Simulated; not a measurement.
# Band structure of CF

A single layer of CF with a hexagonal cell, 3.2 Å from its lowest to its highest nuclei; a = 2.599 Å in the plane. The plot shows bands calculated with the PBE functional (a plane-wave cutoff of 420 eV and 9 × 9 × 1 k-points). Dots are the computed points. Zero is the top of the valence band.

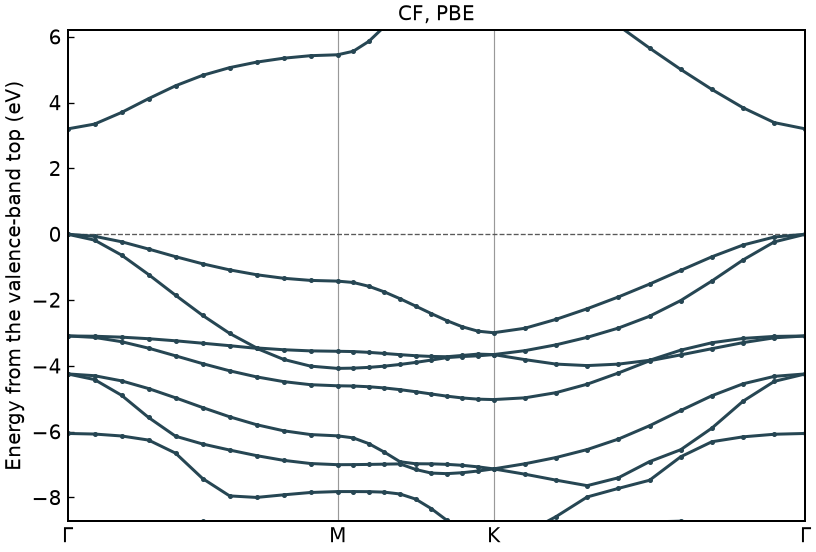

**Where on the path is the highest filled state?** At Γ.

**Where does the lowest empty state lie?** At Γ.

**Is the gap on this path direct, and how large is it?** Direct, 3.20 eV.

Gaps from PBE tend to fall short of measured ones, often by a third or more.

Measured cost: 0.97 s on 8 threads of Arm Neoverse V1, shared host (SCF and bands, PBE, CF, 4 atoms, k-mesh 9×9×1, cutoff 420 eV).
